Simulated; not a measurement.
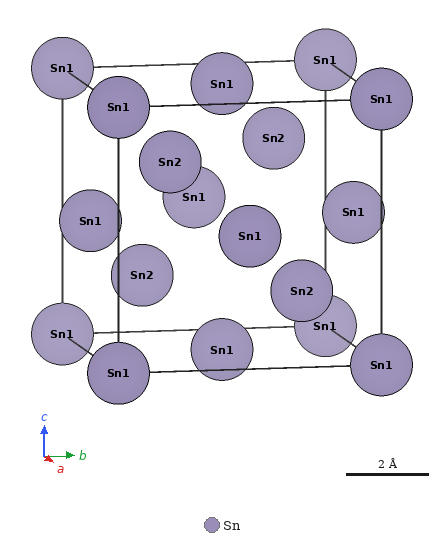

Fig. 1: The structure (spheres-only view of the cell 4 times as large as that of the calculation, set on its symmetry axes, seen slightly off an axis; atoms are numbered from 1 in the order of the input). An atom can appear more than once, as a periodic image.

# Wannier-function calculation, with input and output: Sn

The run: Wannier-function calculation of Sn (Fd-3m, 2 atoms in the cell). Method and program: DFT, PBE, plane waves, PAW, no spin polarisation.

The structure was built on a prototype by a generator. The geometry comes from this level: r2SCAN. Figures and captions count atoms from 1; the log counts them from 0 in places.

The program's output
```
scf.n_extra_bands = 6 over 14 filled bands (N_el = 28.0): the run solves 20 bands
Engine: dft, aarch64-unknown-linux-gnu
Pseudopotentials: kind: paw
Pseudopotential: Sn, paw, valence charge 14, recommended cutoff 420 eV (normal), Sn.paw
Functional definition: PBE
  parameter kappa = 0.804
  parameter beta = 0.06672455060314922
  exchange = pbe_x(kappa = kappa, mu = beta*pi^2/3)
  correlation = pbe_c(beta = beta)
Crystal: 2 atoms, lattice volume = 70.863 Å³
Basis set: ecut = 420 eV, 1411 PW (Γ)
Bands: 20, of which v1, the nominal top of the filled ones, is band 14 counted from 1 (13 counted from 0)
Symmetry: 48 space group operations
Space group: Fd-3m (ITA 227), of the structure as read, at distance tolerance 4.1e-5 Å
k-points: 16 of 216
Non-local potential: Sn, projectors of the file, l = 0: 2, l = 1: 2, l = 2: 2, l = 3: 2
PAW form: soft (Blöchl's): semilocal exchange-correlation on the pseudo side does not see the compensation charge
PAW one-centre angular grid: Sn, 590 points (default); XC on 64 Gauss nodes
Initial density: superposition of atomic densities (neutral atoms: chi_scale 0, normalization atom), corrected by the library's trained network
Initial wavefunctions: pseudopotential atomic-orbital guess
Functional: x = pbe(κ = 0.804, μ = 0.2195149727645171), c = pbe(β = 0.06672455060314922)
SCF iter   1: F=—  HF=-12048.379537 eV  |F-HF|=—  |Δ(HF+E_count)|=         —  Δρ=7.54e-4  dr2=3.87e-4  ethr=1.77e-3  ⟨swp⟩=6.6  Hψ=1769  notcnv=0
preconditioner: auto → none  [insulator: Δε(μ)=0.264 eV  Ē_g=21.409 eV  σ=0.020 eV  W_gap=0.50  n_scr=14 (ndim 8)  ℏωp=23.3 eV  f_vac=0.103  D(μ)=0.46/eV (n_scr^D=0)  ε∞_Penn≈2.2]
SCF iter   2: F=—  HF=-12048.378636 eV  |F-HF|=—  |Δ(HF+E_count)|=   9.01e-4  Δρ=4.23e-4  dr2=1.78e-4  ethr=1.38e-6  ⟨swp⟩=2.1  Hψ=737  notcnv=0  defer=24
SCF iter   3: F=—  HF=-12048.378712 eV  |F-HF|=—  |Δ(HF+E_count)|=   7.63e-5  Δρ=1.49e-4  dr2=1.07e-5  ethr=6.36e-7  ⟨swp⟩=2.0  Hψ=582  notcnv=0  defer=24
SCF iter   4: F=—  HF=-12048.378750 eV  |F-HF|=—  |Δ(HF+E_count)|=   3.74e-5  Δρ=6.75e-5  dr2=2.60e-6  ethr=3.81e-8  ⟨swp⟩=2.0  Hψ=366  notcnv=0  defer=24
iter 5 did not close the SCF: its close was put off for the readings that it lacked (scf_convergence_deferred on its scf_iter line)
SCF iter   5: F=-12048.378754 eV  HF=-12048.378754 eV  |F-HF|=3.75e-8  |Δ(HF+E_count)|=   4.09e-6  Δρ=4.49e-6  dr2=1.58e-8  ethr=9.30e-9  ⟨swp⟩=2.0  Hψ=519  notcnv=0  defer=24
SCF iter   6: F=-12048.378754 eV  HF=-12048.378754 eV  |F-HF|=2.55e-11  |Δ(HF+E_count)|=   5.09e-8  Δρ=5.46e-7  dr2=1.26e-10  ethr=5.66e-11  ⟨swp⟩=4.9  Hψ=1397  notcnv=0
SCF 1 converged in 6 iterations: F = -12048.378754 eV  dr2 = 1.26e-10
  greatest PAW one-centre occupation: 0.990 electrons in one spin orbital (limit 2), on the Sn atom at site 1 (counted from 0), in its partial waves of l = 2
NSCF: frozen V_eff on 62 k-points
NSCF: frozen V_eff on 7 k-points
WARN: eigensolver did not converge in 3 slots of this pass, the one above among them; of largest residual over every band (k=2): 1 band(s) unlocked (lowest unlocked band 19, counted from 0; max residual 5.11e-6 eV among the unlocked bands, 5.11e-6 eV over every band); of lowest unlocked band (k=0): band 19
the Wannier pass solved 7 of the 27 points of its mesh, and has the states at the others by symmetry: states obtained by the crystal's operations at points that were solved too leave a residual of 1.47e-13 eV (read by the count's bands and the next), within 6.67e-6 eV
NSCF: frozen V_eff on 7 k-points
the Wannier pass solved 7 of the 27 points of its mesh, and has the states at the others by symmetry: states obtained by the crystal's operations at points that were solved too leave a residual of 1.57e-13 eV (read by the count's bands and the next), within 6.67e-6 eV
SCF converged after 6 iterations
Free energy (F): -12048.378754 eV
Harris-Foulkes:  -12048.378754 eV  (|F-HF|=2.55e-11)
Internal energy: -12048.378236 eV  (E = F + TS)
E sigma→0 (E₀):  -12048.378495 eV
Entropy (-TS):   -0.000518 eV (-0.259 meV/atom)
Fermi energy:    7.306448 eV
--- Per-component energies (eV) ---
  E_band       = -258.573178
  E_kinetic    = 374.104949
  E_local      = -2346.658191  (includes V_loc(G=0)·N_el)
  E_nonlocal   = -63.988297
  E_hartree    = 1342.178564
  E_xc         = -763.815987
  E_vxc        = -190.667431  (∫ρ·V_xc dr)
  E_paw        = -8275.766229  (= ΣΔE_a)
  E_vpaw       = -715.720809  (= ΣTr[D̂ρ^β])
  E_aug_tail   = -0.000001  (compensation charges beyond the density's cutoff)
  E_ewald      = -2314.433044
  E_smearing   = -0.000518  (= −TS)
  E_closure    = 0.000000  (closes the sum)
  Σ components = -12048.378754   (vs F -12048.378754, Δ=0.00e0)
--- Band table (eV; the first three rows and the last of 16) ---
  k-point 0: bands = ["-14.2328", "-14.2328", "-14.2328", "-14.1785", "-14.1785", "-13.8972", "-13.8972", "-13.8972", "-13.8925", "-13.8925", "-2.9844", "6.4967", "7.4666", "7.4666", "7.4666", "9.5339", "9.5339", "9.5339", "12.3810", "15.2426"]
  k-point 1: bands = ["-14.2474", "-14.2474", "-14.2269", "-14.1573", "-14.1573", "-13.9264", "-13.9264", "-13.9046", "-13.8674", "-13.8674", "-2.7278", "4.5433", "7.0465", "7.0465", "7.8505", "10.0757", "10.0757", "10.6382", "13.4685", "14.2541"]
  k-point 2: bands = ["-14.2618", "-14.2618", "-14.2144", "-14.1317", "-14.1317", "-13.9481", "-13.9481", "-13.9199", "-13.8518", "-13.8518", "-2.0255", "2.3402", "6.5157", "6.5157", "7.4750", "10.5651", "10.5651", "12.9016", "13.5199", "14.6472"]
  k-point 15: bands = ["-14.2919", "-14.2919", "-14.1197", "-14.1197", "-14.0373", "-14.0373", "-13.9904", "-13.9904", "-13.8169", "-13.8169", "0.0303", "0.0303", "4.6060", "4.6060", "9.6504", "9.6504", "12.6364", "12.6364", "16.2198", "16.2198"]
Wannier search: line search 1 of at most 1000: gauge-dependent spread (as the search counts it) 5.4722156 Å², largest recent change 2.8e-1 Å² and fall left 1.7e-3 Å² against conv_tol 1.0e-8 Å², 0 stops escaped
```

File rho_z.tsv
```
# z_ang	rho[e/angstrom^3]
# format = dft-planar-average/11
# lattice	0.000000000	3.284459779	3.284459779
# lattice	3.284459779	0.000000000	3.284459779
# lattice	3.284459779	3.284459779	0.000000000
# sites	2
# site	50	0.000000000	0.000000000	0.000000000
# site	50	1.642229890	1.642229890	1.642229890
0.000000	7.880218e-1
0.145154	7.810406e-1
0.290308	7.272536e-1
0.435462	6.682135e-1
0.580616	6.432597e-1
0.725770	6.682135e-1
0.870924	7.272536e-1
1.016078	7.810406e-1
1.161232	7.880218e-1
1.306386	7.279186e-1
1.451540	6.117614e-1
1.596694	4.717682e-1
1.741848	3.409787e-1
1.887002	2.386758e-1
2.032156	1.684287e-1
2.177310	1.242606e-1
2.322464	9.767399e-2
2.467618	8.178108e-2
2.612772	7.238044e-2
2.757926	6.735390e-2
2.903080	6.576737e-2
3.048234	6.735390e-2
3.193388	7.238044e-2
3.338542	8.178108e-2
3.483696	9.767399e-2
3.628850	1.242606e-1
3.774004	1.684287e-1
3.919158	2.386758e-1
4.064312	3.409787e-1
4.209466	4.717682e-1
4.354620	6.117614e-1
4.499774	7.279186e-1
```

File v_z.tsv
```
# z_ang	v_es[eV]	v_tot[eV]
# format = dft-planar-average/11
# xc	pbe
# density_cutoff_ev	1680
# datasets	Sn=:simpson_from_first_knot:soft
# lattice	0.000000000	3.284459779	3.284459779
# lattice	3.284459779	0.000000000	3.284459779
# lattice	3.284459779	3.284459779	0.000000000
# sites	2
# site	50	0.000000000	0.000000000	0.000000000
# site	50	1.642229890	1.642229890	1.642229890
0.000000	5.541846e0	-5.671860e0
0.145154	4.653966e0	-6.791154e0
0.290308	3.665566e0	-7.902349e0
0.435462	2.905178e0	-8.720219e0
0.580616	2.621333e0	-9.020246e0
0.725770	2.905178e0	-8.720219e0
0.870924	3.665566e0	-7.902349e0
1.016078	4.653966e0	-6.791154e0
1.161232	5.541846e0	-5.671860e0
1.306386	6.062505e0	-4.764355e0
1.451540	6.169923e0	-4.108282e0
1.596694	6.065795e0	-3.540087e0
1.741848	6.006935e0	-2.858828e0
1.887002	6.181419e0	-1.940918e0
2.032156	6.677298e0	-7.654959e-1
2.177310	7.442491e0	5.591203e-1
2.322464	8.298059e0	1.828063e0
2.467618	9.023486e0	2.836917e0
2.612772	9.499911e0	3.502615e0
2.757926	9.757343e0	3.875483e0
2.903080	9.841832e0	3.999968e0
3.048234	9.757343e0	3.875483e0
3.193388	9.499911e0	3.502615e0
3.338542	9.023486e0	2.836917e0
3.483696	8.298059e0	1.828063e0
3.628850	7.442491e0	5.591203e-1
3.774004	6.677298e0	-7.654959e-1
3.919158	6.181419e0	-1.940918e0
4.064312	6.006935e0	-2.858828e0
4.209466	6.065795e0	-3.540087e0
4.354620	6.169923e0	-4.108282e0
4.499774	6.062505e0	-4.764355e0
```

File wannier.spreads.toml
```
omega_i_ang2 = 7.949770410838568
omega_d_ang2 = 0.012173237548154464
omega_od_ang2 = 0.7680174884559577
omega_total_ang2 = 8.72996113684268
least_projectability = 0.6180555059963136
b_vectors_match_mmn = true
n_iter = 22
converged = true
rejected_fitted_steps = 0

[[wannier]]
r = [0.7510947443017234, 0.7510947442797324, 0.7510947442750419]
spread = 2.1824902841007234

[[wannier]]
r = [-0.7510947442694531, 0.7510947443000071, -0.7510947442553579]
spread = 2.1824902841253

[[wannier]]
r = [0.7510947442865541, -0.7510947443074344, -0.7510947443219582]
spread = 2.182490284267349

[[wannier]]
r = [-0.7510947443210868, -0.7510947443043039, 0.7510947443412149]
spread = 2.1824902843492926

[[curvature_check]]
after_line_search = 9
omega_tilde_before_ang2 = 5.470092900580592
krylov_steps = 46
lowest_ritz_value_ang2 = -2.8933840428462574
residual_ang2 = 1.658244033983041e-12
settled = true
first_negative_step = 2
curvature_along_ang2 = -3.6627348752466107
angle_rad = 1.1402427869249234
omega_tilde_after_ang2 = 2.846588498666385
outcome = "escaped"

[[curvature_check]]
after_line_search = 22
omega_tilde_before_ang2 = 0.7801907260041122
krylov_steps = 33
lowest_ritz_value_ang2 = 10.797619843641685
residual_ang2 = 1.378122846257267e-7
settled = true
outcome = "no-negative-curvature"
```

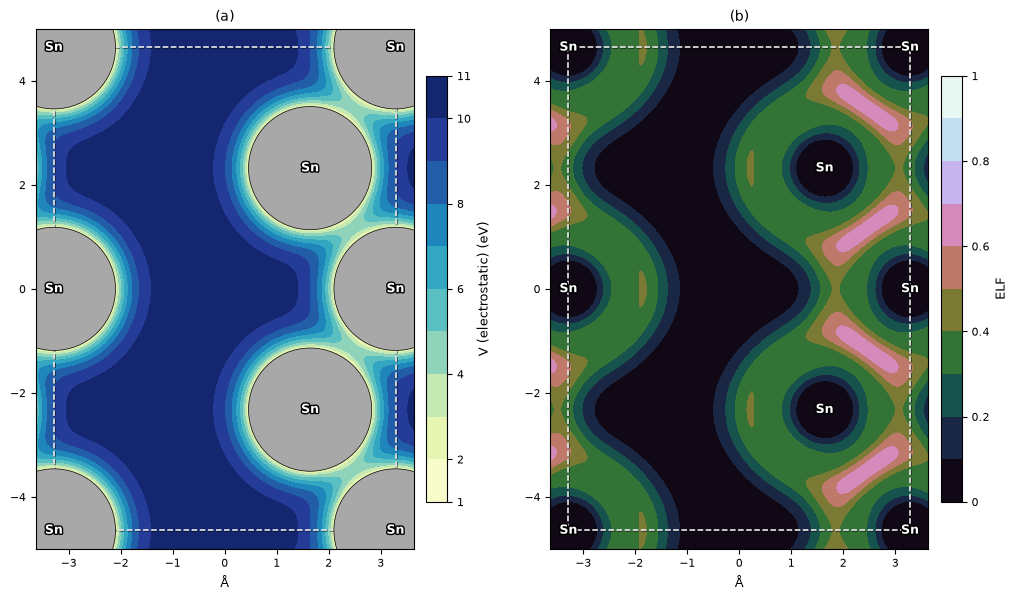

Fig. 2: (a) electrostatic potential (local pseudopotential plus Hartree) felt by an electron; (b) electron localisation function on the (101) plane of the conventional cell. Grey discs, where drawn, cover atomic cores. Atoms in the plane: Sn. Sn–Sn (2.84 Å): the ELF peaks at about 0.65 between the atoms. Outside the cores the potential energy rises away from the atoms and is highest about 2.8 Å from the nearest atoms; outside the discs it spans about 10 eV, and its zero is arbitrary. The fields are those of the smooth PAW valence density.

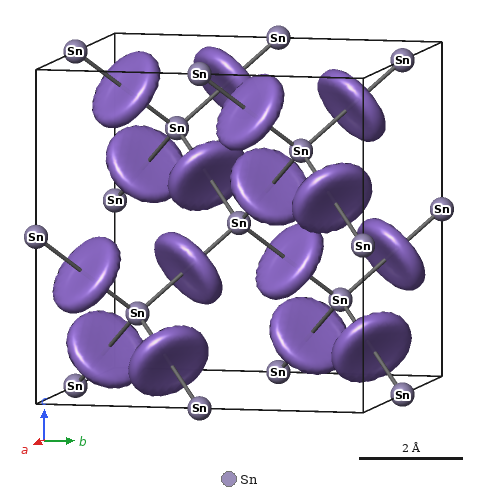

Fig. 3: Isosurface of the electron localisation function at 0.55 (purple), seen slightly off an axis. Core shells and regions of very low density are left out. Sticks mark near contacts. The outline is the cell set on symmetry axes. The ELF exceeds this value in 16 regions between bonded Sn–Sn atoms (shared pairs), counted in one cell of 8 atoms. Profiles from the grid: Sn–Sn (2.84 Å): the ELF peaks at about 0.65 between the atoms.

The run was set up as follows.

The input
```yaml
crystal:
  lattice:
    - [0.0, 3.2844597792, 3.2844597792]
    - [3.2844597792, 0.0, 3.2844597792]
    - [3.2844597792, 3.2844597792, 0.0]
  atoms:
    - { symbol: Sn, position: [0.0, 0.0, 0.0] }
    - { symbol: Sn, position: [0.25, 0.25, 0.25] }
kpoints:
  mp_grid: { grid: [6, 6, 6] }
  band_path:
    path:
      - [[0.0, 0.0, 0.0], [0.5, 2.901778868546e-17, 0.5], [0.625, 0.25, 0.625]]
      - [[0.375, 0.375, 0.75], [0.0, 0.0, 0.0], [0.5, 0.5, 0.5], [0.5, 0.25, 0.75], [0.5, 2.901778868546e-17, 0.5]]
    npoints: 10
hamiltonian:
  xc: pbe
scf:
  occupations: { method: fermi_dirac, width: 0.02 }
  n_extra_bands: 6
output:
  forces: false
  stress: false
  eigenvalues: true
  wannier:
    kmesh: [3, 3, 3]
    projections: [{ site: 0, l: s, shell: 5 }, { site: 0, l: p, shell: 5 }]
    minimise: true
    write_hr: true
    conv_tol: 1.0e-08
    max_iter: 1000
  write_density: true
  write_potential: true
  elf: true
  volumetric_format: npy
```

File wannier.win
```
! dft wannier90 interface
! projections by site (counted from 0) and shell: 0 5S, 0 5P
! states of the run's bands (counted from 1): combinations of 11-15
! their least projectability: 0.6181
num_bands = 4
num_wann  = 4
num_iter  = 2000
conv_tol = 1e-8
conv_window = 5
guiding_centres = true
write_hr = true

begin unit_cell_cart
Ang
                      0.0             3.2844597792             3.2844597792
             3.2844597792                      0.0             3.2844597792
             3.2844597792             3.2844597792                      0.0
end unit_cell_cart

begin atoms_frac
Sn                       0.0                      0.0                      0.0
Sn                      0.25                     0.25                     0.25
end atoms_frac

mp_grid = 3 3 3
```

Launched with:
```bash
dft run input.yaml --threads 4 --pin off --max-ram 3686MiB --backend cpu --events-out ev --progress --plain --runs-dir out
```

Key numbers

| quantity | value |
| --- | --- |
| outcome | converged |
| space group (tolerance 0.01 Å) | Fd-3m (227) |
| electrons treated | 28 |
| free energy | −12048.3788 eV |
| total spread of the Wannier functions | 8.730 Å² |
| Fermi energy | 7.306 eV |
| band gap | none (metallic) |
| hardware | 4 threads of Arm Neoverse V1, 24 GiB of memory available, shared host |
| wall time | 1.6 s (CPU time 5.6 s) |
| peak memory | 0.31 GiB |

Remarks

Settings chosen away from the usual ones: mesh. The program warns: the eigensolver left some states unconverged.
